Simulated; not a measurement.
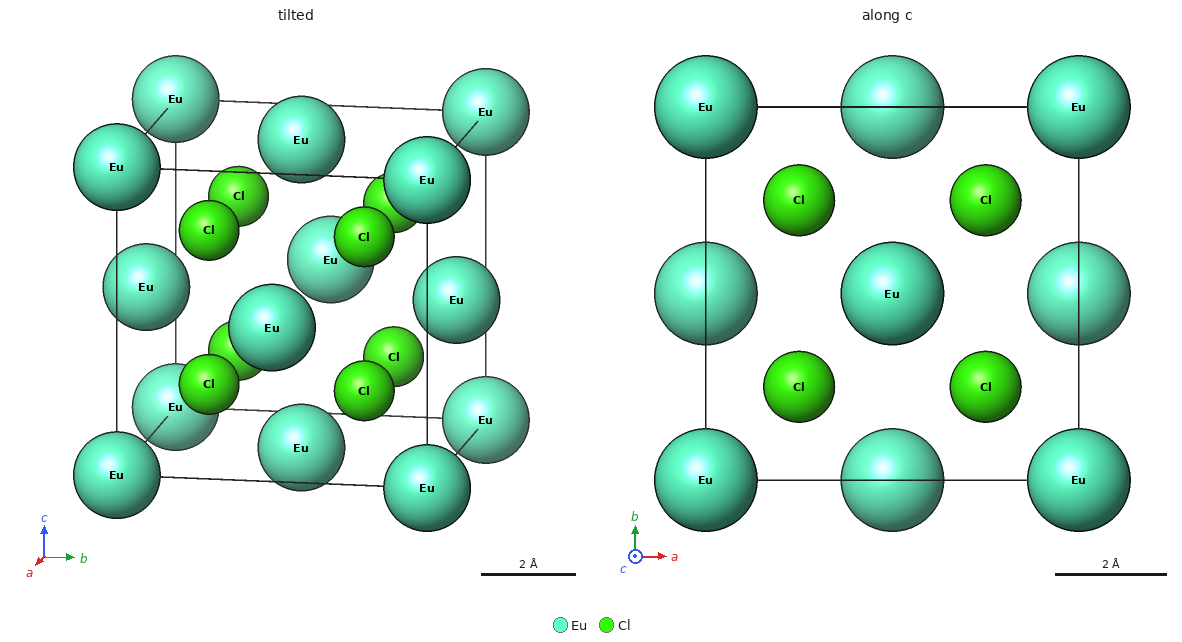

Drawn in the spheres-only manner and seen slightly off an axis and along the c axis. The box is the conventional unit cell; atoms on or close to its faces, edges and corners are drawn wherever they repeat. Cell: a = 6.78 Å, b = 6.78 Å, c = 6.78 Å, α = 90.00°, β = 90.00°, γ = 90.00°.

The model was built from a generated cell, made by putting these elements into a known structure type (the compound may or may not exist in this form). The atoms were relaxed in a fixed cell with DFT, PAW plane waves, LDA.

Question: Notes on the structure:

Answer: The formula is EuCl2. The structure has Fm-3m (No. 225) symmetry and a face-centred cubic lattice. It belongs to the family called fluorite (CaF₂ type). The cell comprises 4 formula units: 4 Eu, 8 Cl. Each Eu atom is coordinated by eight Cl in a cubic arrangement at about 2.9 Å. The Cl atoms are each bonded to four Eu in a tetrahedral arrangement at about 2.9 Å.

Method used: DFT, PAW plane waves, LDA. It ran with E_cut = 420 eV, k-points about 0.26 Å⁻¹ apart, Fermi-Dirac smearing of 0.01 eV, collinear spins.

Question: Which atoms carry magnetic moments in this run, and how do they order?

Answer: The state reached is ferromagnetic. Sizes: Eu 6.8 μB; net moment 14.0 μB in the run's cell of 6 atoms.

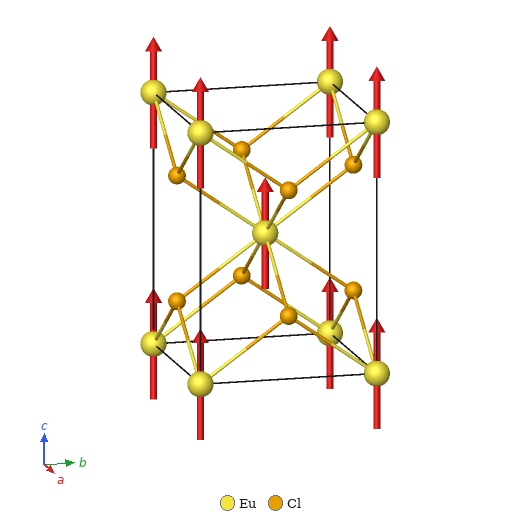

Site moments above 0.25 μB as arrows, small induced ones on non-metal atoms left out (red along the largest or up, blue against, purple across). The run's cell of 6 atoms is drawn, so axes and origin can differ from the first picture.

Question: Is it conducting or gapped at this level?

Answer: A semiconductor at this level, with a gap of 0.68 eV on the k-mesh.

Question: List the Bader charges.

Answer: Eu +1.52 e; Cl -0.76 e.

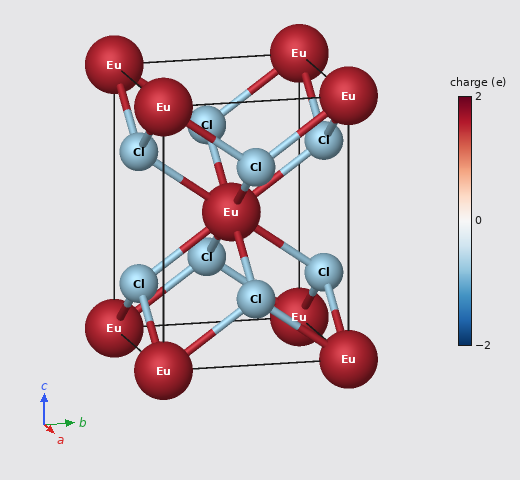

The atoms coloured by those charges. The run's cell of 6 atoms is drawn, so axes and origin can differ from the first picture.

Question: Can this geometry be taken as optimised?

Answer: No. All forces vanish to within 0.01 eV/Å. The pressure is -1.2 GPa, so the cell would contract.

The run behind this (6 atoms in its input) took 24 s on 2 threads of Arm Neoverse V1, with a peak memory of 0.52 GiB. The command was `dft run input.yaml --threads 2 --pin off --max-ram 4096MiB --backend cpu --events-out ev --progress --plain --runs-dir out`. The host was shared, and the program was a development build.
